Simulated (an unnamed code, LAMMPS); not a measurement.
# Glassy 77Na2O-23TiO2 (mol %) (66 atoms): cost and accuracy of settings, part 4 of 4

Aim: see how far forces, energy, pressure and gap of glassy 77Na2O-23TiO2 (mol %) (66 atoms) move when the settings change, and what each change costs. A setting counts as converged where the r.m.s. difference of forces stays under 1 % of the r.m.s. force.

unnamed code; Kohn-Sham DFT, PBE, PAW (set soft_2), plane waves.

The cell: 34 Na, 5 Ti and 27 O. The quench rate of 10 K/ps far exceeds what a furnace or splat quench reaches. The network of bonds at the start is that of the classical potential that made the cell. Only the Γ point is sampled, in a cell whose shortest periodic width is 9 Å.

So far. Step 8 (Functional HSE06): Forces differ from the reference by 121 meV/Å r.m.s., 12 % of their size; the pressure by -3.4 GPa and the gap by +1.5 eV. It took 2.4 min and 22 cycles; the reference's time can't be set against it, since the two runs asked for unlike analyses. Step 9 (Cutoff 250 eV): Forces differ from the reference by 158 meV/Å r.m.s., 16 % of their size, far over a tolerance of 1 %; the energy by +1120 meV/atom, the pressure by -0.12 GPa and the gap by -0.085 eV.

## (11) What the reference run shows

With the settings judged, the reference run is read for its physics.

Neighbours are counted within 2.83 Å (Na-O), 2.64 Å (O-Ti).

Length of the force by element and coordination:

| element | coordination | atoms | mean length of the force (eV/Å) | spread | least | most |
| --- | --- | --- | --- | --- | --- | --- |
| Na | all | 34 | 0.951 | 0.432 | 0.277 | 2.12 |
| Na | 4 | 21 | 1.05 | 0.452 | 0.393 | 2.12 |
| Na | 5 | 11 | 0.793 | 0.368 | 0.277 | 1.38 |
| Na | 6 | 2 | 0.755 | 0.0873 | 0.668 | 0.842 |
| O | all | 27 | 1.91 | 0.990 | 0.397 | 4.17 |
| O | 5 | 6 | 2.15 | 0.809 | 1.05 | 3.54 |
| O | 6 | 6 | 2.26 | 1.06 | 1.11 | 4.17 |
| O | 7 | 13 | 1.80 | 0.963 | 0.397 | 3.34 |
| O | 9 | 2 | 0.796 | 0.0079 | 0.788 | 0.804 |
| Ti | all | 5 | 2.15 | 0.612 | 1.15 | 2.79 |
| Ti | 4 | 2 | 2.10 | 0.358 | 1.75 | 2.46 |
| Ti | 5 | 2 | 1.97 | 0.819 | 1.15 | 2.79 |
| Ti | 6 | 1 | 2.61 | 0 | 2.61 | 2.61 |

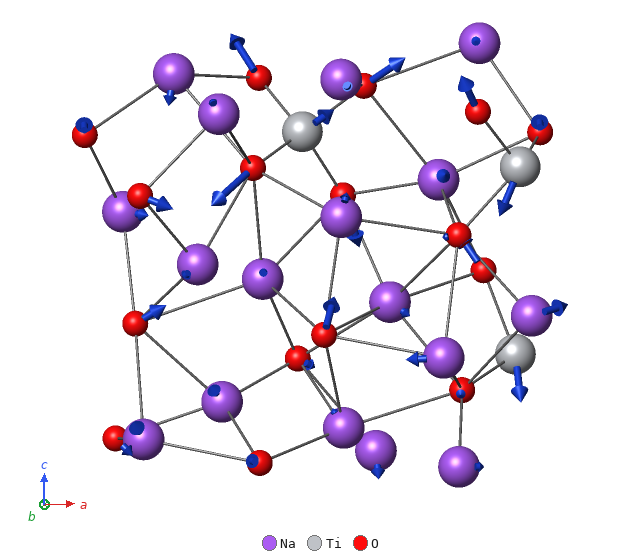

Forces as arrows; the longest in the cell is 4.17 eV/Å. Drawn is a slice 5 Å thick, seen along the normal of the ac plane.

Intrinsic-atomic-orbital charges by element and coordination:

| element | coordination | atoms | mean charge (e) | spread | least | most |
| --- | --- | --- | --- | --- | --- | --- |
| Na | all | 34 | 0.716 | 0.0083 | 0.698 | 0.733 |
| Na | 4 | 21 | 0.717 | 0.0082 | 0.698 | 0.73 |
| Na | 5 | 11 | 0.716 | 0.0089 | 0.701 | 0.733 |
| Na | 6 | 2 | 0.715 | 0.0041 | 0.711 | 0.719 |
| O | all | 27 | -1.12 | 0.147 | -1.43 | -0.925 |
| O | 5 | 6 | -0.994 | 0.0448 | -1.06 | -0.925 |
| O | 6 | 6 | -1.08 | 0.149 | -1.38 | -0.965 |
| O | 7 | 13 | -1.15 | 0.106 | -1.39 | -1.05 |
| O | 9 | 2 | -1.42 | 0.0078 | -1.43 | -1.41 |
| Ti | all | 5 | 1.18 | 0.0586 | 1.09 | 1.24 |
| Ti | 4 | 2 | 1.11 | 0.0248 | 1.09 | 1.14 |
| Ti | 5 | 2 | 1.21 | 0.0221 | 1.19 | 1.23 |
| Ti | 6 | 1 | 1.24 | 0 | 1.24 | 1.24 |

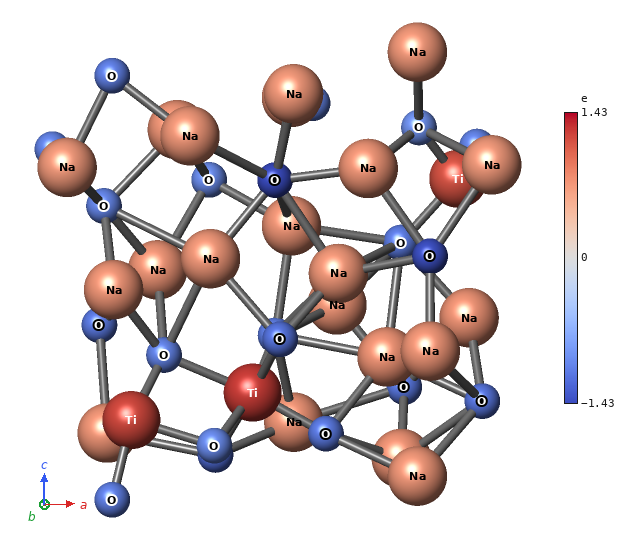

Atoms coloured by intrinsic-atomic-orbital charge. Drawn is a slice 6 Å thick, seen along the normal of the ac plane. Bonds to atoms that aren't drawn are left out.

Density of states as counts of states in windows of 1 eV (from the Fermi level), total and the larger projections:

| from (eV) | to (eV) | total | O p | Ti d | Na s |
| --- | --- | --- | --- | --- | --- |
| -14 | -6 | 0.0 | 0.0 | 0.0 | 0.0 |
| -6 | -5 | 0.6 | 0.4 | 0.1 | 0.1 |
| -5 | -4 | 38.3 | 28.1 | 6.6 | 2.6 |
| -4 | -3 | 43.4 | 36.6 | 3.1 | 1.8 |
| -3 | -2 | 43.4 | 39.9 | 0.7 | 1.6 |
| -2 | -1 | 35.3 | 33.5 | 0.3 | 0.6 |
| -1 | 0 | 1.0 | 1.0 | 0.0 | 0.0 |
| 0 | 1 | 1.4 | 0.1 | 0.0 | 0.9 |
| 1 | 2 | 0.6 | 0.0 | 0.0 | 0.4 |
| 2 | 3 | 16.8 | 2.2 | 9.4 | 3.6 |
| 3 | 4 | 26.0 | 4.5 | 12.4 | 6.1 |
| 4 | 5 | 19.3 | 3.5 | 6.8 | 5.6 |

Between -26 and -14 eV lie 258 more states.

The stored curve holds about 420 of the 528 electrons; the rest, give or take the few that broadening carries across the Fermi level, lie in deeper levels below its range.

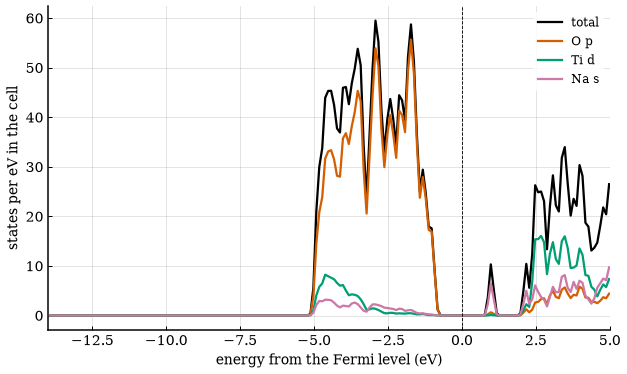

Total and projected density of states, with the broadening of the input.

The levels nearest the highest filled one (over half full), pooled over k-points and spins:

| level less the highest filled one (eV) | occupation |
| --- | --- |
| -0.399 | 2 |
| -0.373 | 2 |
| -0.284 | 2 |
| -0.231 | 2 |
| -0.097 | 2 |
| 0 | 2 |
| 1.97 | 0 |
| 3.15 | 0 |
| 3.41 | 0 |
| 3.48 | 0 |
| 3.53 | 0 |
| 3.64 | 0 |

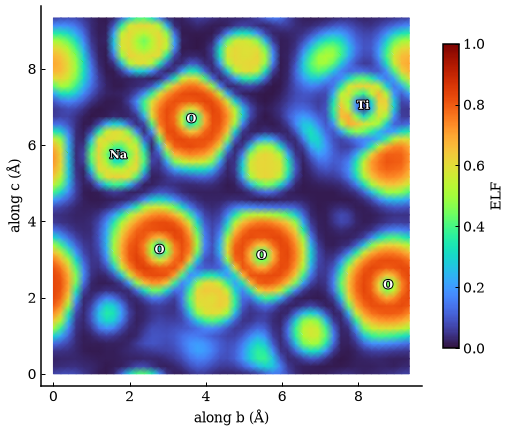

ELF in the bc plane at fractional x = 0.470, with atoms of Na and Ti and O within 0.2 Å of it. It is the smooth field of the valence electrons, not physical close to the nuclei.

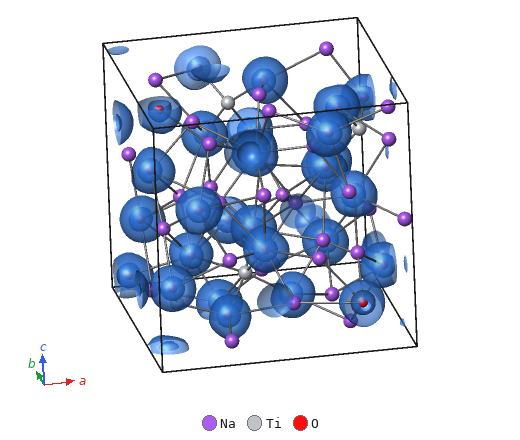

Surface of ELF = 0.77.

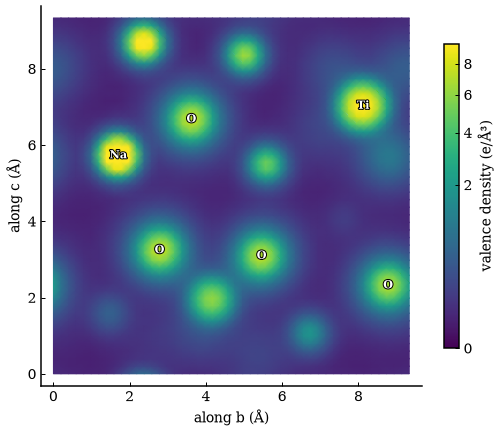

Valence density in the bc plane at fractional x = 0.470, with atoms of Na and Ti and O within 0.2 Å of it. It is the smooth field of the valence electrons, not physical close to the nuclei. The colour scale is stretched toward low values.

Mean intrinsic-atomic-orbital charges: Na +0.72, O -1.12, Ti +1.18 e. The largest share in the top eV of filled states is O p (97 % of the projected weight), and in the lowest eV of empty states Na s (65 % of the projected weight).

## (12) Structure statistics

Bonds and neighbours are counted at the geometry of the runs.

Density 2.97 g/cm³, 12.31 Å³ an atom.

Pair distribution functions g(r), in bins of 0.2 Å:

| r (Å) | total | Na-Na | Na-O | Na-Ti | O-O | O-Ti | Ti-Ti |
| --- | --- | --- | --- | --- | --- | --- | --- |
| 1.70 | 0.39 | 0.00 | 0.00 | 0.00 | 0.00 | 6.20 | 0.00 |
| 1.90 | 0.50 | 0.00 | 0.00 | 0.00 | 0.00 | 8.09 | 0.00 |
| 2.10 | 0.66 | 0.13 | 1.16 | 0.00 | 0.00 | 2.25 | 0.00 |
| 2.30 | 2.00 | 1.16 | 4.03 | 0.00 | 0.00 | 0.00 | 0.00 |
| 2.50 | 1.69 | 1.44 | 2.96 | 0.00 | 0.41 | 0.00 | 0.00 |
| 2.70 | 1.19 | 1.91 | 0.99 | 0.25 | 1.46 | 0.00 | 0.00 |
| 2.90 | 1.27 | 1.80 | 0.63 | 1.32 | 2.46 | 0.28 | 0.00 |
| 3.10 | 0.84 | 1.29 | 0.41 | 2.57 | 0.63 | 0.00 | 2.83 |
| 3.30 | 0.78 | 0.72 | 0.61 | 2.63 | 0.57 | 0.44 | 0.00 |
| 3.50 | 0.88 | 0.88 | 0.40 | 1.42 | 2.10 | 0.19 | 0.00 |
| 3.70 | 0.67 | 0.45 | 0.52 | 0.97 | 1.42 | 0.34 | 0.00 |
| 3.90 | 0.83 | 0.62 | 0.55 | 1.87 | 1.60 | 0.31 | 0.00 |
| 4.10 | 1.08 | 1.10 | 0.84 | 2.25 | 1.17 | 1.00 | 0.00 |
| 4.30 | 1.12 | 1.30 | 1.35 | 1.25 | 0.48 | 0.52 | 0.00 |
| 4.50 | 1.12 | 0.99 | 1.46 | 0.47 | 0.65 | 1.53 | 1.32 |

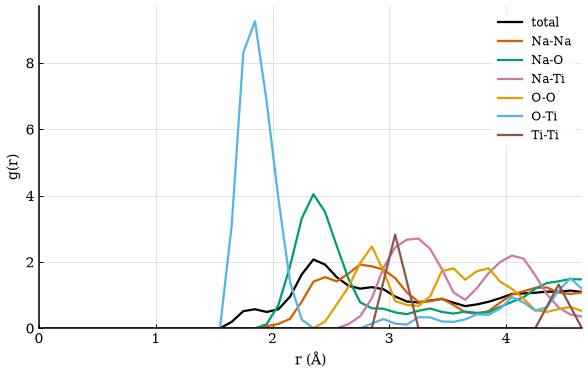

Pair distribution functions, lightly smoothed.

Bonds by pair of elements; cutoffs follow the first minimum of g(r), held within bounds set by covalent radii, and pairs that aren't listed don't count as bonded:

| pair A-B | cutoff (Å) | bonds | mean length (Å) | spread (Å) | shortest (Å) | B about A | A about B |
| --- | --- | --- | --- | --- | --- | --- | --- |
| Na-O | 2.83 | 151 | 2.41 | 0.169 | 2.06 | 4.44 | 5.59 |
| O-Ti | 2.64 | 24 | 1.87 | 0.107 | 1.72 | 0.889 | 4.8 |

How many atoms have how many bonded neighbours:

| element | mean | 4 | 5 | 6 | 7 | 9 |
| --- | --- | --- | --- | --- | --- | --- |
| Na | 4.44 | 21 | 11 | 2 | 0 | 0 |
| O | 6.48 | 0 | 6 | 6 | 13 | 2 |
| Ti | 4.8 | 2 | 2 | 1 | 0 | 0 |

Bond angles, per cent of each kind in bins of 5°:

| angle (°) | O-Na-O | O-Ti-O |
| --- | --- | --- |
| 60–65 | 1.1 | 0.0 |
| 65–70 | 4.1 | 0.0 |
| 70–75 | 2.6 | 0.0 |
| 75–80 | 3.4 | 2.1 |
| 80–85 | 6.0 | 8.5 |
| 85–90 | 8.3 | 12.8 |
| 90–95 | 12.4 | 19.1 |
| 95–100 | 7.5 | 10.6 |
| 100–105 | 11.7 | 4.3 |
| 105–110 | 10.9 | 17.0 |
| 110–115 | 7.1 | 8.5 |
| 115–120 | 3.0 | 2.1 |
| 120–125 | 2.6 | 0.0 |
| 125–130 | 1.5 | 0.0 |
| 130–135 | 0.8 | 0.0 |
| 135–140 | 2.3 | 0.0 |
| 140–145 | 2.3 | 0.0 |
| 145–150 | 3.4 | 0.0 |
| 150–155 | 1.9 | 4.3 |
| 155–160 | 1.5 | 0.0 |
| 160–165 | 2.3 | 2.1 |
| 165–170 | 2.3 | 4.3 |
| 170–175 | 0.4 | 4.3 |
| 175–180 | 0.8 | 0.0 |

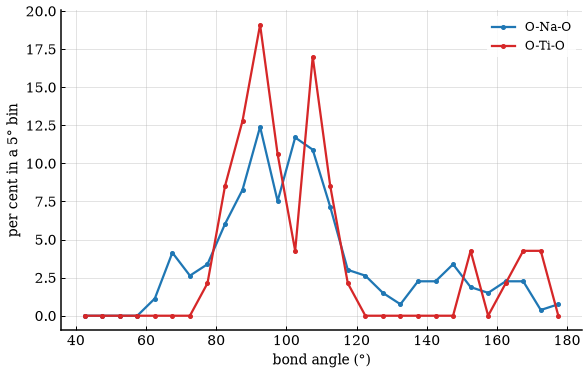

Distributions of the most common bond angles.

Bond angles (no mean is given where the spread exceeds 20°):

| angle | count | mean (°) | spread (°) |
| --- | --- | --- | --- |
| O-Na-O | 266 | - | - |
| O-Ti-O | 47 | - | - |

Bond length by coordination (bonds to H left out):

| element | coordination | atoms | mean bond length (Å) |
| --- | --- | --- | --- |
| Na | 4 | 21 | 2.37 |
| Na | 5 | 11 | 2.45 |
| Na | 6 | 2 | 2.53 |
| O | 5 | 6 | 2.25 |
| O | 6 | 6 | 2.33 |
| O | 7 | 13 | 2.36 |
| O | 9 | 2 | 2.40 |
| Ti | 4 | 2 | 1.77 |
| Ti | 5 | 2 | 1.90 |
| Ti | 6 | 1 | 1.97 |

First main peaks of g(r), for some of the pairs, lie near 2.8 Å (Na-Na), 2.4 Å (Na-O), 3.2 Å (Na-Ti) and 1.8 Å (O-Ti). By these cutoffs 62 % of Na atoms have 4, 48 % of O atoms have 7 and 40 % of Ti atoms have 4 and as many 5 bonded neighbours. Bonds at Na atoms with 4 neighbours average 2.37 Å, against 2.45 Å at those with 5.

The surroundings of O47, which has 6 bonded neighbours where the commonest count for O is 7, nearest first, numbered as they follow in the input and with coordinates relative to it.

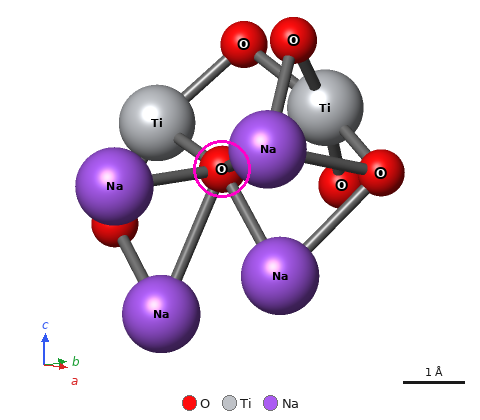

The atoms of the table, within 2.8 Å (arrows a, b, c point along x, y, z); some may hide others; the central atom is ringed.

| atom | x | y | z | distance (Å) | bonds | intrinsic-atomic-orbital charge (e) | Fx | Fy | Fz (eV/Å) |
| --- | --- | --- | --- | --- | --- | --- | --- | --- | --- |
| O47 | 0.00 | 0.00 | 0.00 | 0.00 | 6 | -0.97 | 1.74 | -1.16 | -0.86 |
| Ti38 | -1.80 | 0.29 | 0.55 | 1.91 | 5 | 1.19 | -0.53 | -0.41 | 0.94 |
| Ti35 | 0.94 | 1.44 | 1.04 | 2.01 | 6 | 1.24 | -2.61 | -0.08 | -0.02 |
| Na5 | -0.32 | -2.26 | -0.16 | 2.29 | 4 | 0.72 | -0.79 | 0.71 | 0.42 |
| Na29 | 1.72 | -0.34 | -1.57 | 2.35 | 5 | 0.71 | -0.25 | 0.01 | -0.12 |
| O53 | -2.26 | -0.17 | -1.16 | 2.54 | 5 | -1.06 | -1.15 | -0.59 | -1.88 |
| Na19 | 2.18 | -1.23 | 0.67 | 2.59 | 5 | 0.72 | -0.74 | 0.98 | 0.44 |
| O58 | -1.00 | 1.49 | 1.87 | 2.59 | 5 | -1.03 | 0.93 | 0.72 | 1.11 |
| Na2 | -0.59 | -0.74 | -2.44 | 2.62 | 5 | 0.71 | -0.39 | -0.41 | -0.48 |
| O48 | 0.21 | 2.68 | -0.44 | 2.72 | 6 | -1.17 | -0.40 | 1.03 | 0.03 |
| O40 | 1.45 | 0.08 | 2.32 | 2.74 | 7 | -1.15 | 0.25 | -1.89 | 1.37 |
| O66 | 2.53 | 1.16 | 0.15 | 2.79 | 7 | -1.10 | 2.18 | -0.29 | -1.67 |

The column of bonds counts only the pairs Na-O within 2.83 Å, O-Ti within 2.64 Å; other neighbours, such as metal atoms beside each other in a compound, aren't counted, and periodic images can show an atom twice.

## (13) What came out

```yaml
free_energy_per_atom: -1187.7556 eV/atom
pressure: 8.92 GPa
r_m_s_force_component: 0.9707 eV/Å
spacing_of_highest_filled_and_lowest_empty_level: 1.969 eV
wall_time_of_the_7_dft_runs: 6 min
```

What this shows: No finished run tests a higher cutoff or a denser k-mesh on its own, so convergence there is open. Of the numerical variants, support functions low (0.13 %) stays within 1 % of the reference; cutoff 250 eV (16 %) lies over 1 %. Among the changes of functional, dispersion, potentials or spin set against this reference, functional HSE06 moves the forces most, by 121 meV/Å r.m.s. (12 %). At 66 atoms the run with support functions low takes roughly 12 times the time of plane waves (whose run also made extra analyses, so the like-for-like ratio is larger), in 12 SCF cycles against 11. Differences between support functions and plane waves include what basis error the plane-wave run still has. The gap changes by +1.46 eV with HSE06.

In the run with charge +1 (spin polarised): the cell holds a total moment of 0.997 μB. In the reference run: between filled and empty levels lie 1.97 eV (at Γ alone); a semilocal functional tends to put such gaps too low. In a disordered cell it changes from sample to sample, and tail or defect levels can set it. By these cutoffs 62 % of Na atoms have 4, 48 % of O atoms have 7 and 40 % of Ti atoms have 4 and as many 5 bonded neighbours.

**Limits.** The force components of 0.97 eV/Å r.m.s. reflect the temperature of the frame as well as the gap between the generating potential and DFT. The stress is far from hydrostatic: its diagonal is 7.5, 11.8, 7.5 GPa, compression counted positive. The classical run held zero pressure, yet DFT finds 8.9 GPa in this frame, which points to a density or bond lengths far off those of this functional. Charged cells carry a uniform neutralising background, with no correction for images.

Wall times in the study that this comes from, which may hold more runs than are used here (Na34Ti5O27, 66 atoms), on shared hosts:

| program | run | level | charge | k-mesh | cutoff | hardware | wall time |
| --- | --- | --- | --- | --- | --- | --- | --- |
| unnamed code | SCF and DOS | PBE | 0 | 1×1×1 | 420 eV | 4 threads of Arm Neoverse V2 | 11 s |
| unnamed code | SCF and DOS | PBE, low-accuracy support functions | 0 | 1×1×1 | 420 eV | 4 threads of Arm Neoverse V2 | 2 min |
| unnamed code | SCF and DOS | PBE, spin-polarised | +1 | 1×1×1 | 420 eV | 4 threads of Arm Neoverse V2 | 35 s |
| unnamed code | SCF and DOS | r2SCAN | 0 | 1×1×1 | 500 eV | 4 threads of Arm Neoverse V2 | 30 s |
| unnamed code | SCF and DOS | RPBE | 0 | 1×1×1 | 420 eV | 4 threads of Arm Neoverse V2 | 9.9 s |
| unnamed code | SCF and DOS | HSE06 | 0 | 1×1×1 | 420 eV | 4 threads of Arm Neoverse V2 | 2.4 min |
| unnamed code | SCF and DOS (altered settings) | PBE | 0 | 1×1×1 | 250 eV | 4 threads of Arm Neoverse V2 | 6.2 s |

[Logs are printed without paths, hosts, clocks, repeated set-up lines and the standing remarks that a program may print on its own settings, such as how far it seeks lower states.]

[Hosts, paths, dates, database ids (printed as entryN), source tags and the programs' standing remarks are cut or masked in the printed files.]
